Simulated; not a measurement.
**Redistribution: CH3NO + C4H8O → CH2O2 + C4H9N**

Gas-phase species: CH3NO (formamide) `NC=O`, singlet; C4H8O (cyclobutanol) `OC1CCC1`, singlet; CH2O2 (formic acid) `O=CO`, singlet; C4H9N (cyclobutylamine) `NC1CCC1`, singlet. The partners trade NH2 for OH; both sit on C, so the bond types are kept.

Shapes, held fixed at every level: PBE0-D4/def2-TZVP. Flexible molecules stand in one conformer, not always the lowest. Programs: an electronic-structure code. The zero-point and thermal change to 298 K, harmonic and unscaled (PBE0-D4/def2-TZVP), is +1.8 kJ/mol.

```
               level                   kind  ΔH(298 K) (kJ/mol)  less CCSD(T)/CBS estimate
       HF/def2-TZVPP           Hartree–Fock                +4.1                       +4.4
    SPW92/def2-TZVPP                    LDA                +7.4                       +7.7
r2SCAN-D4/def2-TZVPP               meta-GGA                +5.7                       +6.0
        MP2/def2-SVP    perturbation theory                -8.6                       -8.3
    CCSD(T)/def2-SVP  coupled cluster or CI                -8.5                       -8.2
  CCSD(T)/def2-TZVPP  coupled cluster or CI                -3.0                       -2.7
     CCSD/def2-TZVPP  coupled cluster or CI                -2.1                       -1.8
CCSD(T)/CBS estimate  coupled cluster or CI                -0.3                        0.0
```

The highest level, CCSD(T)/CBS estimate, gives ΔH(298 K) = -0.3 kJ/mol; the levels span -8.6 to +7.4. That is about zero within the method's error. They disagree on the sign: 3 of 8 are positive. The column of differences is taken from that level and isn't an error. No measured value is set beside it here. The CBS estimate extrapolates MP2 from def2-TZVPP and def2-QZVPP and adds CCSD(T) − MP2 in the triple-zeta set, cores frozen.

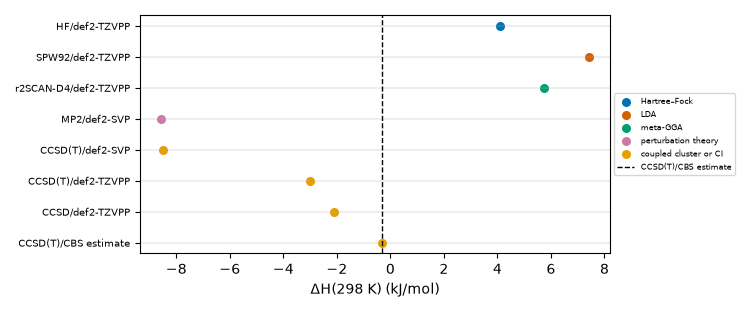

The values of the table, level by level.

Cost: 23 of the runs behind this (inputs of 5 to 14 atoms) took 0.2 s to 8 min of wall time each (median 5.5 s), on 2 to 4 threads of various AMD EPYC and Arm Neoverse processors. For example: CCSD(T)/def2-SVP single point (4 runs, 5 to 14 atoms), 0.25 to 7 s each on 2 to 4 threads; CCSD(T)/def2-QZVPP single point (5 atoms), 8 min on 2 threads. Launch command of the longest: `dft run in.yaml --threads 2 --pin off --events-out ev --progress --plain --max-ram 4352MiB`. This isn't a like-for-like benchmark. The hosts were shared, so the times are rough. The program was a development build.
